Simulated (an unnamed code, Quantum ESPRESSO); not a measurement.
# Evanescent states of CaTiO3, cubic perovskite type, lattice constant set to 3.908 Å, part 2 of 3

How good a tunnel barrier is CaTiO3, cubic perovskite type, lattice constant set to 3.908 Å?

Quantum ESPRESSO 7.5; plane-wave DFT, LDA, GBRV ultrasoft pseudopotentials; cross-check by the unnamed code with PAW datasets.

So far. Step 2 (Ground state): The run needed 12 iterations to bring the estimated error under 1e-09 Ry.

## Step 3: Complex bands with pwcond.x

Level of this step: complex band structure by pwcond; plane-wave DFT, LDA, GBRV ultrasoft pseudopotentials (Quantum ESPRESSO).

ikind = 0 solves one period of the crystal for all kz, real and complex, at each energy and k across. ewind and epsproj trim the two-dimensional plane-wave basis; nz1 sets the subslabs.

The input, cbs.in:

```
&inputcond
  outdir = './out'
  prefixl = 'scf'
  band_file = 'cbs'
  ikind = 0
  ewind = 4.0
  epsproj = 1e-05
  nz1 = 7
  energy0 = 4.93
  denergy = -0.17
/
4
  0.00000000 0.00000000 1.00000000
  0.50000000 0.00000000 1.00000000
  0.50000000 0.50000000 1.00000000
  0.25000000 0.00000000 1.00000000
42
```

The run is started by

```console
> OMP_NUM_THREADS=1 mpirun -n 2 pwcond.x -in cbs.in > cbs.out
```

Log:

```text
[banner, memory and clock lines left out]
Program PWCOND v.7.5 starts

          URL

     ./out/scf.save/

     IMPORTANT: XC functional enforced from input :
     Exchange-correlation= PZ
                           (   1   1   0   0   0   0   0)
     Any further DFT definition will be discarded
     Please, verify this is what you really want

     Check: negative core charge=   -0.000005

     negative rho (up, down):  1.504E-03 0.000E+00
     Reading collected, re-writing distributed wavefunctions

===== INPUT FILE containing the left lead =====

     GEOMETRY:

     lattice parameter (alat)  =       7.3850  a.u.
     the volume                =     402.7729 (a.u.)^3
     the cross section         =      54.5390 (a.u.)^2
     l of the unit cell        =       1.0000 (alat)
     number of atoms/cell      =            5
     number of atomic types    =            3

     crystal axes: (cart. coord. in units of alat)
               a(1) = (  1.0000  0.0000  0.0000 )
               a(2) = (  0.0000  1.0000  0.0000 )
               a(3) = (  0.0000  0.0000  1.0000 )

   Cartesian axes

     site n.     atom                  positions (alat units)
          1        Ca     tau(  1)=(  0.0000  0.0000  1.0000  )
          2        O      tau(  2)=(  0.5000  0.5000  1.0000  )
          3        Ti     tau(  3)=(  0.5000  0.5000  0.5000  )
          4        O      tau(  4)=(  0.5000  0.0000  0.5000  )
          5        O      tau(  5)=(  0.0000  0.5000  0.5000  )

     nr1s                      =           30
     nr2s                      =           30
     nr3s                      =           30
     nr1sx                     =           30
     nr2sx                     =           30
     nr3sx                     =           30
     nr1                       =           36
     nr2                       =           36
     nr3                       =           36
     nr1x                      =           36
     nr2x                      =           36
     nr3x                      =           36

 _______________________________
  Radii of nonlocal spheres:

     type       ibeta     ang. mom.          radius (alat units)
       Ca         1         0                    0.2724
       Ca         2         0                    0.2724
       Ca         3         1                    0.2724
       Ca         4         1                    0.2724
       Ca         5         2                    0.2724
       Ca         6         2                    0.2724
       O          1         0                    0.1696
       O          2         0                    0.1696
       O          3         1                    0.1696
       O          4         1                    0.1696
       O          5         2                    0.1696
       Ti         1         0                    0.2477
       Ti         2         0                    0.2477
       Ti         3         1                    0.2477
       Ti         4         1                    0.2477
       Ti         5         2                    0.2477
       Ti         6         2                    0.2477
----- General information -----

----- Complex band structure calculation -----

     nrx                       =           30
     nry                       =           30
     nz1                       =            7

     energy0               =         4.9E+00
     denergy               =        -1.7E-01
     nenergy               =         42
     ecut2d                =         4.0E+01
     ewind                 =         4.0E+00
     epsproj               =         1.0E-05

     number of k_|| points=    4
                       cryst. coord.
        k(    1) = (   0.0000000   0.0000000), wk =   0.2500000
        k(    2) = (   0.5000000   0.0000000), wk =   0.2500000
        k(    3) = (   0.5000000   0.5000000), wk =   0.2500000
        k(    4) = (   0.2500000   0.0000000), wk =   0.2500000
----- Information about left lead -----

     nocros                   =           31
     noins                    =           44
     norb                     =          106
     norbf                    =          106
     nrz                      =           30

      iorb      type   ibeta   ang. mom.   m       position (alat)
        1        1       1        0        1   taunew(   1)=(  0.0000  0.0000  0.0000)
        2        1       2        0        1   taunew(   2)=(  0.0000  0.0000  0.0000)
        3        1       3        1        1   taunew(   3)=(  0.0000  0.0000  0.0000)
        4        1       3        1        2   taunew(   4)=(  0.0000  0.0000  0.0000)
        5        1       3        1        3   taunew(   5)=(  0.0000  0.0000  0.0000)
        6        1       4        1        1   taunew(   6)=(  0.0000  0.0000  0.0000)
        7        1       4        1        2   taunew(   7)=(  0.0000  0.0000  0.0000)
        8        1       4        1        3   taunew(   8)=(  0.0000  0.0000  0.0000)
        9        1       5        2        1   taunew(   9)=(  0.0000  0.0000  0.0000)
       10        1       5        2        2   taunew(  10)=(  0.0000  0.0000  0.0000)
       11        1       5        2        3   taunew(  11)=(  0.0000  0.0000  0.0000)
       12        1       5        2        4   taunew(  12)=(  0.0000  0.0000  0.0000)
       13        1       5        2        5   taunew(  13)=(  0.0000  0.0000  0.0000)
       14        1       6        2        1   taunew(  14)=(  0.0000  0.0000  0.0000)
       15        1       6        2        2   taunew(  15)=(  0.0000  0.0000  0.0000)
       16        1       6        2        3   taunew(  16)=(  0.0000  0.0000  0.0000)
       17        1       6        2        4   taunew(  17)=(  0.0000  0.0000  0.0000)
       18        1       6        2        5   taunew(  18)=(  0.0000  0.0000  0.0000)
       19        2       1        0        1   taunew(  19)=(  0.5000  0.5000  0.0000)
       20        2       2        0        1   taunew(  20)=(  0.5000  0.5000  0.0000)
       21        2       3        1        1   taunew(  21)=(  0.5000  0.5000  0.0000)
       22        2       3        1        2   taunew(  22)=(  0.5000  0.5000  0.0000)
       23        2       3        1        3   taunew(  23)=(  0.5000  0.5000  0.0000)
       24        2       4        1        1   taunew(  24)=(  0.5000  0.5000  0.0000)
       25        2       4        1        2   taunew(  25)=(  0.5000  0.5000  0.0000)
       26        2       4        1        3   taunew(  26)=(  0.5000  0.5000  0.0000)
       27        2       5        2        1   taunew(  27)=(  0.5000  0.5000  0.0000)
       28        2       5        2        2   taunew(  28)=(  0.5000  0.5000  0.0000)
[...]
39        3       4        1        3   taunew(  39)=(  0.5000  0.5000  0.5000)
       40        3       5        2        1   taunew(  40)=(  0.5000  0.5000  0.5000)
       41        3       5        2        2   taunew(  41)=(  0.5000  0.5000  0.5000)
       42        3       5        2        3   taunew(  42)=(  0.5000  0.5000  0.5000)
       43        3       5        2        4   taunew(  43)=(  0.5000  0.5000  0.5000)
       44        3       5        2        5   taunew(  44)=(  0.5000  0.5000  0.5000)
       45        3       6        2        1   taunew(  45)=(  0.5000  0.5000  0.5000)
       46        3       6        2        2   taunew(  46)=(  0.5000  0.5000  0.5000)
       47        3       6        2        3   taunew(  47)=(  0.5000  0.5000  0.5000)
       48        3       6        2        4   taunew(  48)=(  0.5000  0.5000  0.5000)
       49        3       6        2        5   taunew(  49)=(  0.5000  0.5000  0.5000)
       50        2       1        0        1   taunew(  50)=(  0.5000  0.0000  0.5000)
       51        2       2        0        1   taunew(  51)=(  0.5000  0.0000  0.5000)
       52        2       3        1        1   taunew(  52)=(  0.5000  0.0000  0.5000)
       53        2       3        1        2   taunew(  53)=(  0.5000  0.0000  0.5000)
       54        2       3        1        3   taunew(  54)=(  0.5000  0.0000  0.5000)
       55        2       4        1        1   taunew(  55)=(  0.5000  0.0000  0.5000)
       56        2       4        1        2   taunew(  56)=(  0.5000  0.0000  0.5000)
       57        2       4        1        3   taunew(  57)=(  0.5000  0.0000  0.5000)
       58        2       5        2        1   taunew(  58)=(  0.5000  0.0000  0.5000)
       59        2       5        2        2   taunew(  59)=(  0.5000  0.0000  0.5000)
       60        2       5        2        3   taunew(  60)=(  0.5000  0.0000  0.5000)
       61        2       5        2        4   taunew(  61)=(  0.5000  0.0000  0.5000)
       62        2       5        2        5   taunew(  62)=(  0.5000  0.0000  0.5000)
       63        2       1        0        1   taunew(  63)=(  0.0000  0.5000  0.5000)
       64        2       2        0        1   taunew(  64)=(  0.0000  0.5000  0.5000)
       65        2       3        1        1   taunew(  65)=(  0.0000  0.5000  0.5000)
       66        2       3        1        2   taunew(  66)=(  0.0000  0.5000  0.5000)
       67        2       3        1        3   taunew(  67)=(  0.0000  0.5000  0.5000)
       68        2       4        1        1   taunew(  68)=(  0.0000  0.5000  0.5000)
       69        2       4        1        2   taunew(  69)=(  0.0000  0.5000  0.5000)
       70        2       4        1        3   taunew(  70)=(  0.0000  0.5000  0.5000)
       71        2       5        2        1   taunew(  71)=(  0.0000  0.5000  0.5000)
       72        2       5        2        2   taunew(  72)=(  0.0000  0.5000  0.5000)
       73        2       5        2        3   taunew(  73)=(  0.0000  0.5000  0.5000)
       74        2       5        2        4   taunew(  74)=(  0.0000  0.5000  0.5000)
       75        2       5        2        5   taunew(  75)=(  0.0000  0.5000  0.5000)
       76        1       1        0        1   taunew(  76)=(  0.0000  0.0000  1.0000)
       77        1       2        0        1   taunew(  77)=(  0.0000  0.0000  1.0000)
       78        1       3        1        1   taunew(  78)=(  0.0000  0.0000  1.0000)
       79        1       3        1        2   taunew(  79)=(  0.0000  0.0000  1.0000)
       80        1       3        1        3   taunew(  80)=(  0.0000  0.0000  1.0000)
       81        1       4        1        1   taunew(  81)=(  0.0000  0.0000  1.0000)
       82        1       4        1        2   taunew(  82)=(  0.0000  0.0000  1.0000)
       83        1       4        1        3   taunew(  83)=(  0.0000  0.0000  1.0000)
       84        1       5        2        1   taunew(  84)=(  0.0000  0.0000  1.0000)
       85        1       5        2        2   taunew(  85)=(  0.0000  0.0000  1.0000)
       86        1       5        2        3   taunew(  86)=(  0.0000  0.0000  1.0000)
       87        1       5        2        4   taunew(  87)=(  0.0000  0.0000  1.0000)
       88        1       5        2        5   taunew(  88)=(  0.0000  0.0000  1.0000)
       89        1       6        2        1   taunew(  89)=(  0.0000  0.0000  1.0000)
       90        1       6        2        2   taunew(  90)=(  0.0000  0.0000  1.0000)
       91        1       6        2        3   taunew(  91)=(  0.0000  0.0000  1.0000)
       92        1       6        2        4   taunew(  92)=(  0.0000  0.0000  1.0000)
       93        1       6        2        5   taunew(  93)=(  0.0000  0.0000  1.0000)
       94        2       1        0        1   taunew(  94)=(  0.5000  0.5000  1.0000)
       95        2       2        0        1   taunew(  95)=(  0.5000  0.5000  1.0000)
       96        2       3        1        1   taunew(  96)=(  0.5000  0.5000  1.0000)
       97        2       3        1        2   taunew(  97)=(  0.5000  0.5000  1.0000)
       98        2       3        1        3   taunew(  98)=(  0.5000  0.5000  1.0000)
       99        2       4        1        1   taunew(  99)=(  0.5000  0.5000  1.0000)
      100        2       4        1        2   taunew( 100)=(  0.5000  0.5000  1.0000)
      101        2       4        1        3   taunew( 101)=(  0.5000  0.5000  1.0000)
      102        2       5        2        1   taunew( 102)=(  0.5000  0.5000  1.0000)
      103        2       5        2        2   taunew( 103)=(  0.5000  0.5000  1.0000)
      104        2       5        2        3   taunew( 104)=(  0.5000  0.5000  1.0000)
      105        2       5        2        4   taunew( 105)=(  0.5000  0.5000  1.0000)
      106        2       5        2        5   taunew( 106)=(  0.5000  0.5000  1.0000)
 ngper, shell number =          177          27
 ngper, n2d =          177         119
---  E-Ef =    4.9300000  k =    0.0000000   0.0000000
---  ie =          1  ik =          1
 Nchannels of the left tip =            4
 Right moving states:
   k1(2pi/a)   k2(2pi/a)   E-Ef (eV)
   0.0666843   0.0000000   4.9300000
   0.1439351  -0.0000000   4.9300000
   0.1703996  -0.0000000   4.9300000
   0.2063480  -0.0000000   4.9300000
 Left moving states:
   k1(2pi/a)   k2(2pi/a)   E-Ef (eV)
  -0.0666842   0.0000000   4.9300000
  -0.1439351  -0.0000000   4.9300000
  -0.1703996  -0.0000000   4.9300000
  -0.2063480  -0.0000000   4.9300000

---  E-Ef =    4.7600000  k =    0.0000000   0.0000000
---  ie =          2  ik =          1
 Nchannels of the left tip =            3
 Right moving states:
   k1(2pi/a)   k2(2pi/a)   E-Ef (eV)
   0.1057614  -0.0000000   4.7600000
   0.1207265  -0.0000000   4.7600000
   0.1632510  -0.0000000   4.7600000
 Left moving states:
   k1(2pi/a)   k2(2pi/a)   E-Ef (eV)
  -0.1057614  -0.0000000   4.7600000
  -0.1207265  -0.0000000   4.7600000
  -0.1632510  -0.0000000   4.7600000
[... further energies and points left out ...]
---  E-Ef =   -1.8700000  k =    0.2500000   0.0000000
---  ie =         41  ik =          4
 Nchannels of the left tip =            3
 Right moving states:
   k1(2pi/a)   k2(2pi/a)   E-Ef (eV)
  -0.0031897   0.0000000  -1.8700000
  -0.0742630   0.0000000  -1.8700000
  -0.2896348  -0.0000000  -1.8700000
 Left moving states:
   k1(2pi/a)   k2(2pi/a)   E-Ef (eV)
   0.0031896   0.0000000  -1.8700000
   0.0742630   0.0000000  -1.8700000
   0.2896349  -0.0000000  -1.8700000

---  E-Ef =   -2.0400000  k =    0.2500000   0.0000000
---  ie =         42  ik =          4
 Nchannels of the left tip =            3
 Right moving states:
   k1(2pi/a)   k2(2pi/a)   E-Ef (eV)
  -0.0451292   0.0000000  -2.0400000
  -0.1914969   0.0000000  -2.0400000
  -0.3733725  -0.0000000  -2.0400000
 Left moving states:
   k1(2pi/a)   k2(2pi/a)   E-Ef (eV)
   0.0451292   0.0000000  -2.0400000
   0.1914969   0.0000000  -2.0400000
   0.3733726  -0.0000000  -2.0400000

Note: The following floating-point exceptions are signalling: IEEE_UNDERFLOW_FLAG IEEE_DENORMAL
Note: The following floating-point exceptions are signalling: IEEE_UNDERFLOW_FLAG IEEE_DENORMAL
```

This step gave:

| Property | Result |
| --- | --- |
| peak of the smallest κ at the zone centre | 0.243 Å⁻¹ |
| energy of the peak at the zone centre | 0.85 eV |
| peak of the smallest κ at (1/2, 0) | 0.278 Å⁻¹ |
| peak of the smallest κ at (1/2, 1/2) | 0.341 Å⁻¹ |
| peak of the smallest κ at (1/4, 0) | 0.27 Å⁻¹ |

K across = (0, 0) in the cell's reciprocal vectors; values within 0.0025 1/Å of each other count once, columns are sorted by size at each energy, a dash where no further value was kept. Table of Im kz of the slowest decaying states by energy, zero at the highest filled level of the SCF mesh:

| energy (eV) | decay 1 (Å⁻¹) | decay 2 (Å⁻¹) | decay 3 (Å⁻¹) |
| --- | --- | --- | --- |
| -2.04 | 0.2 | 0.418 | 1.03 |
| -1.70 | 0.46 | 1.01 | 1.20 |
| -1.19 | 0.503 | 0.829 | 0.977 |
| -0.85 | 0.235 | 0.269 | 0.43 |
| -0.34 | 0.096 | 0.166 | 0.391 |
| 0.00 | 0.169 | 0.24 | 0.433 |
| 0.34 | 0.209 | 0.258 | 0.461 |
| 0.85 | 0.243 | 0.246 | 0.483 |
| 1.19 | 0.209 | 0.26 | 0.489 |
| 1.70 | 0.07 | 0.271 | 0.487 |
| 2.04 | 0.272 | 0.345 | 0.478 |
| 2.55 | 0.263 | 0.454 | 0.472 |
| 2.89 | 0.251 | 0.43 | 0.446 |
| 3.23 | 0.231 | 0.398 | 0.413 |
| 3.74 | 0.066 | 0.182 | 0.326 |
| 4.08 | 0.117 | 0.231 | 0.243 |
| 4.59 | 0.164 | 0.343 | 0.635 |
| 4.93 | 0.393 | 0.59 | 0.669 |

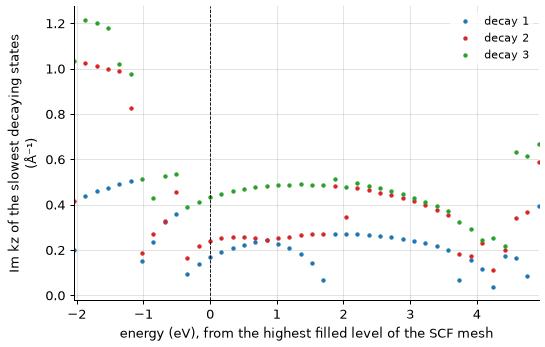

Im kz of the slowest decaying states against energy.

K across = (0, 0) in the cell's reciprocal vectors. The Re kz of states that move upwards by energy, zero at the highest filled level of the SCF mesh:

```csv
energy (eV),channel 1 (Å⁻¹),channel 2 (Å⁻¹),channel 3 (Å⁻¹),channel 4 (Å⁻¹)
-2.040,-0.483,-0.483,-0.444,-
-1.530,-0.370,-0.324,-0.276,-0.276
-1.020,-0.211,-,-,-
-0.510,-0.141,-0.141,-0.0465,-
0.000,-,-,-,-
0.510,-,-,-,-
1.020,-,-,-,-
1.530,-,-,-,-
2.040,0.178,0.178,-,-
2.550,0.326,0.326,-,-
3.060,0.467,0.467,-,-
3.570,0.654,0.654,-,-
4.080,-,-,-,-
4.420,0.119,-,-,-
```

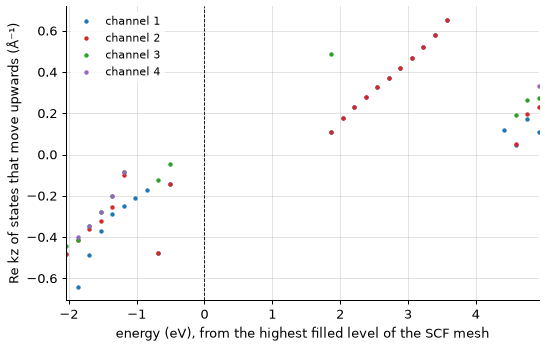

Re kz of states that move upwards, plotted against energy.

K across = (1/2, 0) in the cell's reciprocal vectors; values within 0.0025 1/Å of each other count once, columns are sorted by size at each energy, a dash where no further value was kept. Im kz of the slowest decaying states against energy, zero at the highest filled level of the SCF mesh:

```csv
energy (eV),decay 1 (Å⁻¹),decay 2 (Å⁻¹),decay 3 (Å⁻¹)
-2.04,0.079,0.297,0.325
-1.70,0.339,0.627,0.862
-1.19,0.546,0.706,0.956
-0.85,0.618,0.739,0.965
-0.34,0.181,0.225,0.685
0.00,0.176,0.228,0.27
0.34,0.258,0.287,0.444
0.85,0.278,0.286,0.556
1.19,0.25,0.297,0.56
1.70,0.156,0.304,0.55
2.04,0.303,0.533,0.78
2.55,0.293,0.493,0.764
2.89,0.28,0.45,0.755
3.23,0.261,0.386,0.763
3.74,0.066,0.187,0.211
4.08,0.147,0.239,0.367
4.59,0.316,0.355,0.396
4.93,0.376,0.38,0.407
```

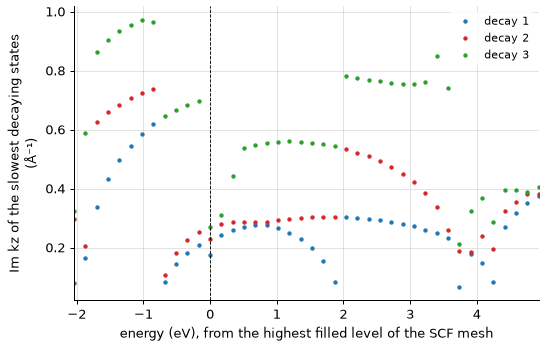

Im kz of the slowest decaying states against energy.

K across = (1/2, 1/2) in the cell's reciprocal vectors; values within 0.0025 1/Å of each other count once, columns are sorted by size at each energy, a dash where no further value was kept. The Im kz of the slowest decaying states by energy, zero at the highest filled level of the SCF mesh:

```csv
energy (eV),decay 1 (Å⁻¹),decay 2 (Å⁻¹),decay 3 (Å⁻¹)
-2.04,0.071,0.702,1.09
-1.53,0.132,0.732,1.10
-1.02,0.22,0.754,1.03
-0.51,0.27,0.77,0.813
0.00,0.013,0.302,0.78
0.17,0.188,0.31,0.506
0.68,0.328,0.369,0.786
1.19,0.338,0.48,0.786
1.70,0.341,0.565,0.782
2.21,0.338,0.628,0.775
2.72,0.328,0.664,0.765
3.40,0.303,0.462,0.669
3.91,0.273,0.411,0.651
4.42,0.127,0.228,0.259
4.93,0.151,0.246,0.535
```

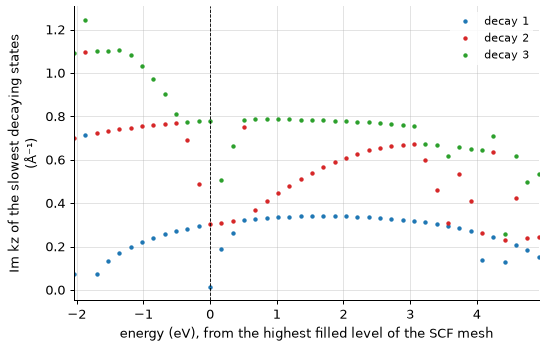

Im kz of the slowest decaying states, plotted against energy.

K across = (1/4, 0) in the cell's reciprocal vectors; values within 0.0025 1/Å of each other count once, columns are sorted by size at each energy, a dash where no further value was kept. The Im kz of the slowest decaying states by energy, zero at the highest filled level of the SCF mesh:

```csv
energy (eV),decay 1 (Å⁻¹),decay 2 (Å⁻¹),decay 3 (Å⁻¹)
-2.04,0.324,0.796,0.928
-1.70,0.069,0.1,0.261
-1.19,0.575,0.601,0.645
-0.85,0.456,0.672,0.715
-0.34,0.16,0.207,0.366
0.00,0.214,0.256,0.42
0.34,0.247,0.273,0.445
0.85,0.262,0.278,0.457
1.19,0.231,0.291,0.452
1.70,0.119,0.3,0.428
2.04,0.302,0.396,0.733
2.55,0.304,0.307,0.696
2.89,0.23,0.357,0.666
3.23,0.243,0.391,0.631
3.74,0.068,0.201,0.389
4.08,0.141,0.221,0.237
4.59,0.289,0.332,0.35
4.93,0.182,0.291,0.37
```

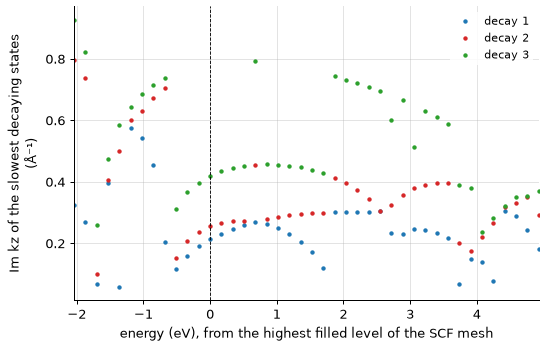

Im kz of the slowest decaying states against energy.

Routines nest. By routine:

```csv
routine,calls
PWCOND,1
scatter_forw,168
compbs,168
compbs_2,168
local,4
init,1
poten,1
```

(Part 2 of 3 ends here.)

[Logs are printed without paths, hosts, clocks, repeated set-up lines and the standing remarks that a program may print on its own settings, such as how far it seeks lower states.]

[Hosts, paths, dates, database ids (printed as entryN), source tags and the programs' standing remarks are cut or masked in the printed files.]

[Maps of the electrostatic potential energy from the unnamed code leave out the sawtooth potential of an applied field or a dipole correction, so their vacuum need not be flat; planar profiles and work functions include it.]
